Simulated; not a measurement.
**Te2As (built on the sites of a database entry of BiO2): following an unstable mode**

Wanted: the energy along a soft mode of Te2As (built on the sites of a database entry of BiO2) and the structure at the end.

Method: DFT LDA, scalar-relativistic, plane waves, PAW.

The structure was built from a prototype and need not be the compound's stable phase.

## Step 1: Set-up

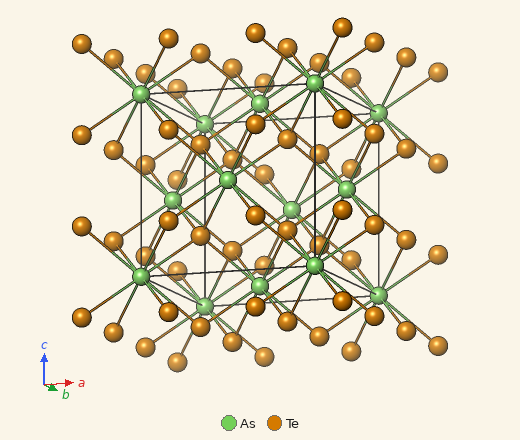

Start, viewed from a free direction; arsenic green, tellurium orange. This picture shows the conventional cell, with its axes. Some periodic images of atoms are drawn too.

## Step 2: Response at finite wavevector

The cell comes from relaxations at this level that are not shown. Stability and thermal properties need the whole zone. Linear response on a 2×2×2 q mesh gives force constants as far as a supercell of that size would.

Input file input.yaml:

```yaml
crystal:
  lattice:
    - [0.0, 3.4682328996, 3.4682328996]
    - [3.4682328996, 0.0, 3.4682328996]
    - [3.4682328996, 3.4682328996, 0.0]
  atoms:
    - { symbol: As, position: [0.0, 0.0, 0.0] }
    - { symbol: Te, position: [0.75, 0.75, 0.75] }
    - { symbol: Te, position: [0.25, 0.25, 0.25] }
kpoints:
  mp_grid: { grid: [10, 10, 10] }
hamiltonian:
  xc: lda
scf:
  occupations: { method: methfessel_paxton, width: 0.15 }
output:
  eigenvalues: true
phonons:
  method: dfpt
  qmesh: [2, 2, 2]
  temperatures: { t_max: 1000, t_step: 50 }
  qpath:
    path:
      - [[0.0, 0.0, 0.0], [0.5, 0.0, 0.5], [0.625, 0.25, 0.625]]
      - [[0.375, 0.375, 0.75], [0.0, 0.0, 0.0], [0.5, 0.5, 0.5], [0.5, 0.25, 0.75], [0.5, 0.0, 0.5]]
    npoints: 10
```

Run with:

```
dft run input.yaml --threads 8 --pin off --max-ram 14336MiB --backend cpu --events-out ev --progress --plain --runs-dir out
```

Numbers of over 12 decimals in the logs are rounded to 6 here.

Log:

```text
Engine: dft, aarch64-unknown-linux-gnu
Pseudopotentials: kind: paw
Pseudopotential: As, paw, valence charge 15, recommended cutoff 420 eV (normal), As.paw
Pseudopotential: Te, paw, valence charge 16, recommended cutoff 420 eV (normal), Te.paw
Functional definition: SPW92
  exchange = slater_x
  correlation = pw_c
Crystal: 3 atoms, lattice volume = 83.436 Å³
Basis set: ecut = 420 eV, 1639 PW (Γ), exchange–correlation on 72×72×72 points (8 copies of the dense FFT grid, shifted against one another)
Bands: 29, of which v1, the nominal top of the filled ones, is band 24 counted from 1 (23 counted from 0)
Symmetry: 48 space group operations
k-points: 47 of 1000
Non-local potential: As, projectors of the file, l = 0: 2, l = 1: 2, l = 2: 3, l = 3: 1
Non-local potential: Te, projectors of the file, l = 0: 2, l = 1: 2, l = 2: 2, l = 3: 2
PAW form: soft (Blöchl's): semilocal exchange-correlation on the pseudo side does not see the compensation charge
PAW frozen core: As, regenerated for the run's functional, and the local potential with it (the file was generated under x = pbe(κ = 0.804, μ = 0.219515), c = pbe(β = 0.066725))
PAW frozen core: Te, regenerated for the run's functional, and the local potential with it (the file was generated under x = pbe(κ = 0.804, μ = 0.219515), c = pbe(β = 0.066725))
PAW one-centre angular grid: As, 590 points (default); XC on 64 Gauss nodes
PAW one-centre angular grid: Te, 590 points (default); XC on 64 Gauss nodes
Initial density: superposition of atomic densities (neutral atoms: chi_scale 0, normalization atom), corrected by the library's trained network
Initial wavefunctions: pseudopotential atomic-orbital guess
Functional: x = slater, c = lda
SCF iter   1: F=—  HF=-18427.063825 eV  |F-HF|=—  |Δ(HF+E_count)|=         —  Δρ=6.42e-3  dr2=5.28e-2  ethr=1.77e-3  ⟨swp⟩=6.6  Hψ=5883  notcnv=0
preconditioner: auto → LDOS  [metal: Δε(μ)=0.044 eV  Ē_g=9.076 eV  σ=0.150 eV  W_gap=0.24  n_scr=14 (ndim 8)  ℏωp=16.8 eV  f_vac=0.052  D(μ)=2.75/eV (n_scr^D=14)  β→1.0]
SCF iter   2: F=—  HF=-18427.047265 eV  |F-HF|=—  |Δ(HF+E_count)|=   1.66e-2  S|Δr|=    0.00e0  Δρ=9.47e-4  dr2=8.55e-4  ethr=1.12e-4  ⟨swp⟩=1.4  Hψ=1757  notcnv=0  defer=1
SCF iter   3: F=—  HF=-18427.047219 eV  |F-HF|=—  |Δ(HF+E_count)|=   4.58e-5  S|Δr|=    0.00e0  Δρ=4.48e-4  dr2=2.21e-4  ethr=1.82e-6  ⟨swp⟩=3.0  Hψ=2878  notcnv=0  defer=1
SCF iter   4: F=—  HF=-18427.046860 eV  |F-HF|=—  |Δ(HF+E_count)|=   3.59e-4  S|Δr|=    0.00e0  Δρ=1.40e-4  dr2=1.25e-5  ethr=4.70e-7  ⟨swp⟩=2.0  Hψ=1964  notcnv=0  defer=1
SCF iter   5: F=—  HF=-18427.046859 eV  |F-HF|=—  |Δ(HF+E_count)|=   1.14e-6  S|Δr|=    0.00e0  Δρ=1.84e-5  dr2=3.72e-7  ethr=2.66e-8  ⟨swp⟩=2.0  Hψ=1958  notcnv=0  defer=1
SCF iter   6: F=—  HF=-18427.046859 eV  |F-HF|=—  |Δ(HF+E_count)|=   5.00e-9  S|Δr|=    0.00e0  Δρ=3.49e-6  dr2=1.09e-8  ethr=7.91e-10  ⟨swp⟩=2.3  Hψ=2420  notcnv=0  defer=1
SCF iter   7: F=—  HF=-18427.046859 eV  |F-HF|=—  |Δ(HF+E_count)|=   1.79e-9  S|Δr|=    0.00e0  Δρ=7.88e-7  dr2=4.13e-10  ethr=2.31e-11  ⟨swp⟩=2.0  Hψ=2438  notcnv=0  defer=1
SCF iter   8: F=—  HF=-18427.046859 eV  |F-HF|=—  |Δ(HF+E_count)|=  2.84e-10  S|Δr|=    0.00e0  Δρ=1.61e-7  dr2=1.51e-11  ethr=1.00e-12  ⟨swp⟩=2.0  Hψ=2439  notcnv=0  defer=1
SCF iter   9: F=-18427.046859 eV  HF=-18427.046859 eV  |F-HF|=3.64e-12  |Δ(HF+E_count)|=    0.00e0  S|Δr|=    0.00e0  Δρ=2.30e-8  dr2=3.15e-13  ethr=1.00e-12  ⟨swp⟩=9.4  Hψ=6391  notcnv=0
SCF 1 converged in 9 iterations: F = -18427.046859 eV  dr2 = 3.15e-13
  greatest PAW one-centre occupation: 0.999 electrons in one spin orbital (limit 2), on the As atom at site 0 (counted from 0), in its partial waves of l = 2
phonons: the bands overlap, so this run is a metal and interpolates without the dipole-dipole term. If the crystal is really an insulator or semiconductor, its LO-TO splitting is missing
NSCF: frozen V_eff on 47 k-points
WARN: eigensolver did not converge in 2 slots of this pass, the one above among them; of largest residual over every band (k=29): 1 band(s) unlocked (lowest unlocked band 28, counted from 0; max residual 3.27e-4 eV among the unlocked bands, 3.27e-4 eV over every band); of lowest unlocked band (k=26): band 28
NSCF: frozen V_eff on 102 k-points
DFPT response loops at q = (0, 0, 0) (fractional): preconditioner auto → Kerker (q_TF=auto, 2.479 Å⁻¹) (partly filled bands, converged f_vac=0.054); β = 1.00, the filter's whole step (`scf.mixing.beta` (0.50) is not read by the response loops under this deck's `scf.mixing.preconditioner`; to damp them name `kerker` or `kerker_dos`, under which they read `scf.mixing.beta`, and type it under 1.00, their step now; both keys bind the ground state too); Broyden in place of MSR1
NSCF: frozen V_eff on 564 k-points
DFPT response loops at q = (0, 0, -0.5) (fractional): mixed as the last ones told, above
NSCF: frozen V_eff on 342 k-points
DFPT response loops at q = (0, -0.5, -0.5) (fractional): mixed as the last ones told, above
SCF converged after 9 iterations
Stability not checked: this state was not tested for a lower state beside it, because cold or Methfessel-Paxton smearing, or corrected tetrahedra, fill the levels in a way that the test cannot read (fill_not_monotonic; see scf.lower_state_search)
Free energy (F): -18427.046859 eV
Harris-Foulkes:  -18427.046859 eV  (|F-HF|=3.64e-12)
Internal energy: -18427.042062 eV  (E = F + TS)
E sigma→0 (E₀):  -18427.045659 eV
Entropy (-TS):   -0.004797 eV (-1.599 meV/atom)
Fermi energy:    10.090676 eV
--- Per-component energies (eV) ---
  E_band       = -739.556710
  E_kinetic    = 466.670018
  E_local      = -4168.072016  (includes V_loc(G=0)·N_el)
  E_nonlocal   = -1275.892505
  E_hartree    = 2530.953377
  E_xc         = -327.378373
  E_vxc        = -289.985062  (∫ρ·V_xc dr)
  E_paw        = -10771.204823  (= ΣΔE_a)
  E_vpaw       = -534.183626  (= ΣTr[D̂ρ^β])
  E_aug_tail   = -0.000290  (compensation charges beyond the density's cutoff)
  E_ewald      = -4885.550002
  E_core_change = 3.432552  (= ΣΔE_core)
  E_smearing   = -0.004797  (= −TS)
  E_closure    = -0.000000  (closes the sum)
  Σ components = -18427.046859   (vs F -18427.046859, Δ=0.00e0)
--- Band table (eV; the first three rows and the last of 47) ---
  k-point 0: bands = [... 20 lower, 6.5760, 6.9472, 6.9472, 6.9472, 11.0469, 11.0469, 11.0469, 14.3117, ... 1 higher]
  k-point 1: bands = [... 20 lower, 6.3321, 7.1930, 7.1930, 7.8311, 10.9414, 10.9626, 10.9626, 14.6932, ... 1 higher]
  k-point 2: bands = [... 20 lower, 6.0765, 7.4542, 7.4542, 8.9371, 10.9034, 10.9272, 10.9272, 15.6255, ... 1 higher]
  k-point 46: bands = [... 20 lower, 7.2361, 7.3652, 10.6870, 10.8355, 11.2878, 11.8783, 12.0797, 15.8743, ... 1 higher]
--- Phonons (Γ-DFPT): 2 representative perturbations + reference (Σ response iterations 6) ---
  ASR residual: 4.795e-5 → 0.000e0 eV/Å²; symmetrization residual: 6.995e-7 eV/Å²
  ASR residual per site (eV/Å²): 4.79e-5 2.18e-5 2.18e-5
  Γ frequencies (cm⁻¹): 0.00 0.00 0.00 50.11 50.11 50.11 84.47 84.47 84.47
--- Phonons (arbitrary-q DFPT): 3 irreducible q on the 2×2×2 mesh ---
  q = [0.0000, 0.0000, 0.0000] (star 1, of the zone-centre solve; hermiticity 7.74e-7, symmetrization 2.30e-11): -0.00 0.00 0.00 50.11 50.11 50.11 84.47 84.47 84.47
  q = [0.0000, 0.0000, -0.5000] (star 4, 2 solved perturbations on 282 of 1000 k-point pairs; hermiticity 8.95e-6, symmetrization 3.28e-11): -51.25 -38.26 -38.26 25.66 25.66 49.34 49.34 75.05 91.95
  q = [0.0000, -0.5000, -0.5000] (star 3, 4 solved perturbations in 546 linear systems a pass and spin channel, the states on 171 of 1000 k-point pairs; hermiticity 3.12e-6, symmetrization 2.81e-12): -72.46 -61.19 -61.19 43.50 43.50 62.92 86.98 86.98 108.26
  sum rule: each row above includes the acoustic sum rule's correction from the zone centre's row sums; it moved no ω² by more than (0.42 cm⁻¹)²
  mesh force constants: q→R imaginary residual 1.12e-16; ASR residual 4.795e-5 → 0.000e0 eV/Å²; symmetrization residual 2.220e-15 eV/Å²
  interpolated dispersion: 62 rows × 9 modes
  density of states and harmonic sums: on the 16×16×16 q-mesh, interpolated from the force constants of a 2×2×2 supercell (no non-analytic term)
  largest difference from the sums on the solved wave vectors: F 1.44e-2 eV, S 4.14e-5 and C_V 1.54e-5 eV/K
  zero-point energy: 0.021617 eV/cell   skipped modes (ω ≤ 0): 431, of them read as no rigid motion or as one in doubt: 428 (3.178e0 modes/cell left out, lowest -72.46 cm⁻¹)   left out of the sums: 3.53e-1 of the cell's modes: C_V's classical limit lies that fraction below 3 k_B per atom; for a crystal, a wire or a layer, F and S can be off by more, and a phonons.interpolated_qmesh denser along its periods is the remedy for the sampling
```

The job ended after 52 s (8 threads of Arm Neoverse V1, shared host; peak memory 1.8 GiB).

This step gave:

| Quantity | Value |
| --- | --- |
| volume per atom | 27.81 Å³ |
| gap on the k-mesh | 0 eV |
| sum-rule residual before enforcement | 4.79e-5 eV/Å² |
| lowest frequency on the path | -72.46 cm⁻¹ |
| point group | m-3m |
| highest frequency on the path or at a solved wavevector | 108.3 cm⁻¹ |
| highest optical mode at the zone centre (no LO-TO term) | 84.47 cm⁻¹ |
| lowest optical zone-centre mode | 50.11 cm⁻¹ |
| lowest mode on the q mesh (acoustic modes at Γ apart) | -72.46 cm⁻¹ |

Frequencies (cm⁻¹) solved at each irreducible wavevector; negative means imaginary. Frequencies by wavevector, by row:

```csv
q in reciprocal lattice units,star,mode 1,mode 2,mode 3,mode 4,mode 5,mode 6,mode 7,mode 8,mode 9
0 0 0,1,0,0,0,50.1,50.1,50.1,84.5,84.5,84.5
0 0 -0.5,4,-51.2,-38.3,-38.3,25.7,25.7,49.3,49.3,75,92
0 -0.5 -0.5,3,-72.5,-61.2,-61.2,43.5,43.5,62.9,87,87,108.3
```

Interpolated from a 2×2×2 q mesh. Phonon branches along the path, in cm⁻¹:

| point | branch 1 | branch 2 | branch 3 | branch 4 | branch 5 | branch 6 | branch 7 | branch 8 | branch 9 |
| --- | --- | --- | --- | --- | --- | --- | --- | --- | --- |
| Γ | 0 | 0 | 0 | 50 | 50 | 50 | 84 | 84 | 84 |
| X | -72 | -61 | -61 | 44 | 44 | 63 | 87 | 87 | 108 |
| U | -62 | -55 | -53 | 16 | 27 | 61 | 78 | 88 | 101 |
| jump to K | -62 | -55 | -53 | 16 | 27 | 61 | 78 | 88 | 101 |
| Γ | 0 | 0 | 0 | 50 | 50 | 50 | 84 | 84 | 84 |
| L | -51 | -38 | -38 | 26 | 26 | 49 | 49 | 75 | 92 |
| W | -61 | -47 | -46 | -27 | -27 | 71 | 71 | 94 | 98 |
| X | -72 | -61 | -61 | 44 | 44 | 63 | 87 | 87 | 108 |

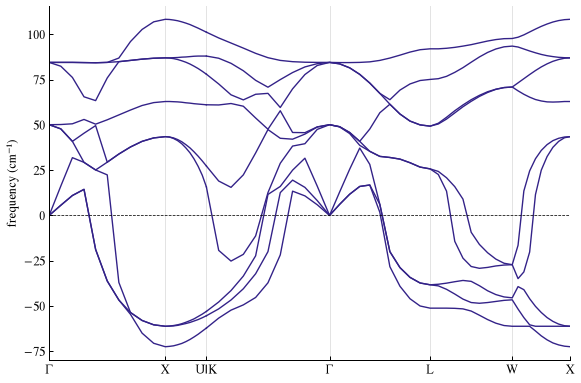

Phonon branches along the path.

Symmetry leaves 3 wavevectors to solve. The lowest mode among them, the acoustic zeros apart, lies at q = (0, -0.5, -0.5) and is imaginary, 72.5i cm⁻¹, so the energy falls along it.

## Step 3: The mode frozen in, largest atomic shift 0 Å

The mode followed lies at q = (0, -0.5, -0.5) with frequency 61.2i cm⁻¹ and is 2-fold degenerate, one of the unstable modes though not the softest. At small amplitude the distorted cell has space group no. 63 by a symmetry search on the positions. The undistorted cell that holds it gives the zero of energy on the same k mesh.

System of this step: Te2As (built on the sites of a database entry of BiO2). The structure is cubic, space group Fm-3m (No. 225). Conventional cell: a = 6.936 Å, b = 6.936 Å, c = 6.936 Å, α = 90.00°, β = 90.00°, γ = 90.00°. As has 8 Te at 3.00 Å nearest. Nearest to Te lie 4 As at 3.00 Å. Farther neighbours and most contacts between anions are not listed.

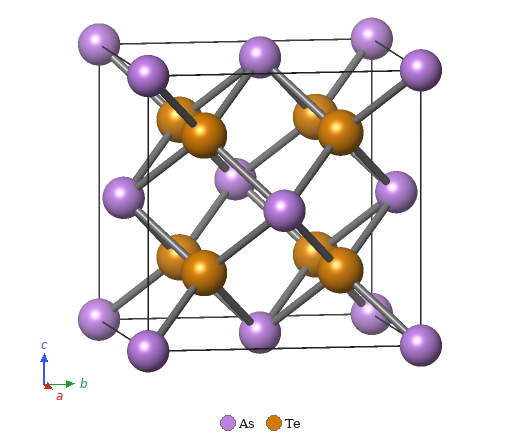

The cell of this step (arsenic purple, tellurium orange). Some periodic images of atoms are drawn too.

Input file input.yaml:

```yaml
crystal:
  lattice:
    - [0.0, -3.4682328996, -3.4682328996]
    - [0.0, 3.4682328996, -3.4682328996]
    - [6.9364657992, 0.0, 0.0]
  atoms:
    - { symbol: As, position: [0.5, 0.5, 0.5] }
    - { symbol: As, position: [0.0, 0.0, 0.0] }
    - { symbol: Te, position: [0.0, 0.5, 0.25] }
    - { symbol: Te, position: [0.5, 0.0, 0.75] }
    - { symbol: Te, position: [0.0, 0.5, 0.75] }
    - { symbol: Te, position: [0.5, 0.0, 0.25] }
kpoints:
  mp_grid: { grid: [6, 6, 4] }
hamiltonian:
  xc: lda
scf:
  occupations: { method: methfessel_paxton, width: 0.15 }
output:
  forces: true
  stress: true
  eigenvalues: true
```

Log:

```text
[...]
Crystal: 6 atoms, lattice volume = 166.872 Å³
Basis set: ecut = 420 eV, 3299 PW (Γ)
Bands: 57, of which v1, the nominal top of the filled ones, is band 47 counted from 1 (46 counted from 0)
Symmetry: 32 space group operations
[...]
k-points: 30 of 144
[...]
k-point 0: bands = [... 43 lower, 6.9499, 6.9499, 10.1451, 10.5849, 10.5849, 11.0447, 11.0482, 11.0482, ... 6 higher]
  k-point 1: bands = [... 43 lower, 7.8804, 7.8804, 9.8188, 9.9801, 9.9801, 10.1560, 10.5455, 11.3598, ... 6 higher]
  k-point 2: bands = [... 43 lower, 8.6727, 8.9552, 8.9552, 8.9552, 8.9552, 9.4780, 9.4780, 12.0743, ... 6 higher]
  k-point 29: bands = [... 43 lower, 7.4789, 10.5325, 10.5325, 10.8911, 10.8911, 11.2262, 11.2262, 12.0024, ... 6 higher]
[key lines of the parts left out:]
SCF converged after 6 iterations
Free energy (F): -36854.144545 eV
Fermi energy:    10.061488 eV
P = ⅓ Tr σ = -0.1157 GPa (-1.157 kbar)
```

The job ended after 2.1 s (8 threads; peak memory 0.73 GiB).

Numbers from this step:

```
pressure                         : -0.1157 GPa
energy from the undistorted cell : 0 meV/atom
```

The run ends at a pressure of -0.12 GPa.

## Step 4: The mode frozen in, largest atomic shift 0.6 Å

The atoms are moved along the unstable eigenvector, the largest shift by 0.6 Å, with the cell fixed.

input.yaml, the sections that differ from step 3:

```yaml
crystal:
  lattice:
    - [0.0, -3.4682328996, -3.4682328996]
    - [0.0, 3.4682328996, -3.4682328996]
    - [6.9364657992, 0.0, 0.0]
  atoms:
    - { symbol: As, position: [0.5864993813, 0.5864993813, 0.5] }
    - { symbol: As, position: [-0.0864993813, -0.0864993813, 0.0] }
    - { symbol: Te, position: [0.0147349798, 0.4852650202, 0.25] }
    - { symbol: Te, position: [0.4852650202, 0.0147349798, 0.75] }
    - { symbol: Te, position: [0.0147349798, 0.4852650202, 0.75] }
    - { symbol: Te, position: [0.4852650202, 0.0147349798, 0.25] }
# kpoints, hamiltonian, scf, output: as in step 3
```

Log:

```text
[...]
Crystal: 6 atoms, lattice volume = 166.872 Å³
Basis set: ecut = 420 eV, 3299 PW (Γ)
Bands: 57, of which v1, the nominal top of the filled ones, is band 47 counted from 1 (46 counted from 0)
Symmetry: 8 space group operations
[...]
k-points: 39 of 144
[...]
k-point 0: bands = [... 43 lower, 7.2032, 7.5715, 10.2906, 10.5028, 10.6481, 11.1689, 11.2420, 11.3123, ... 6 higher]
  k-point 1: bands = [... 43 lower, 7.8936, 8.1258, 9.9709, 10.1736, 10.3224, 10.3766, 10.5005, 10.9687, ... 6 higher]
  k-point 2: bands = [... 43 lower, 8.0430, 9.1441, 9.1441, 9.2590, 9.2590, 10.2776, 10.2776, 11.1291, ... 6 higher]
  k-point 38: bands = [... 43 lower, 7.7248, 10.3563, 10.3563, 10.4602, 10.4602, 11.1676, 11.1676, 12.3699, ... 6 higher]
[key lines of the parts left out:]
SCF converged after 7 iterations
Free energy (F): -36854.316592 eV
Fermi energy:    9.896176 eV
P = ⅓ Tr σ = 1.7641 GPa (17.641 kbar)
```

Run time: 3.4 s. Hardware: 8 threads; peak memory 0.77 GiB.

This step gave:

```yaml
pressure: 1.764 GPa
energy_from_the_undistorted_cell: -28.98 meV/atom
```

The energy, extrapolated to zero smearing, is -28.98 meV/atom against the undistorted cell.

The run ends at a pressure of 1.76 GPa, with forces up to 0.14 eV/Å.

## Step 5: Energy along the mode, all amplitudes (two of the runs are shown above)

An imaginary frequency means negative curvature, so the energy should fall and then rise again as anharmonic terms take over.

This step gave:

```
depth at the lowest point sampled  : 28.98 meV/atom
largest atomic shift at that point : 0.6 Å
```

The energy from the parent by largest atomic shift:

| largest atomic shift (Å) | energy from the parent (meV/atom) |
| --- | --- |
| 0.000 | 0 |
| 0.040 | -0.254 |
| 0.080 | -1.03 |
| 0.140 | -3.18 |
| 0.220 | -7.48 |
| 0.320 | -14.4 |
| 0.450 | -23.9 |
| 0.600 | -29.0 |

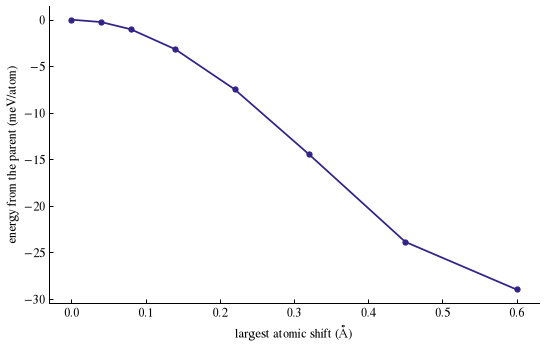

Energy from the parent against largest atomic shift.

Displacement at unit largest shift by atom:

```csv
atom,x (Å),y (Å),z (Å),size
As1,0.00,0.00,-1.00,1.00
As2,0.00,0.00,1.00,1.00
Te3,0.00,-0.17,0.00,0.17
Te4,0.00,0.17,0.00,0.17
Te5,0.00,-0.17,0.00,0.17
Te6,0.00,0.17,0.00,0.17
```

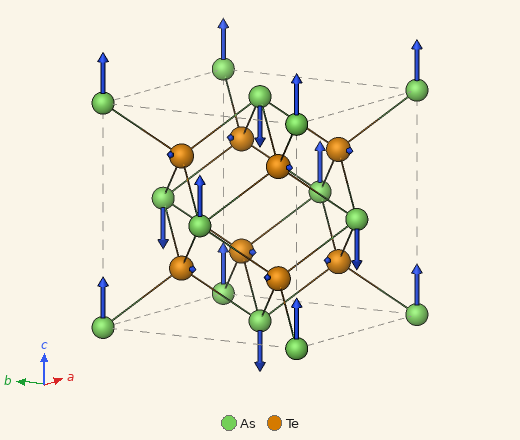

Displacement at unit largest shift as arrows, the longest 1 Å. Some periodic images of atoms are drawn too.

The lowest of the steps tried is the last one, at 0.6 Å, 29.0 meV/atom below the parent; the bottom of the well need not coincide with a step.

(Part 1 of 3 ends here.)

[Logs are printed without paths, hosts, clocks, repeated set-up lines and the standing remarks that a program may print on its own settings, such as how far it seeks lower states.]

[Hosts, paths, dates, database ids (printed as entryN), source tags and the programs' standing remarks are cut or masked in the printed files.]
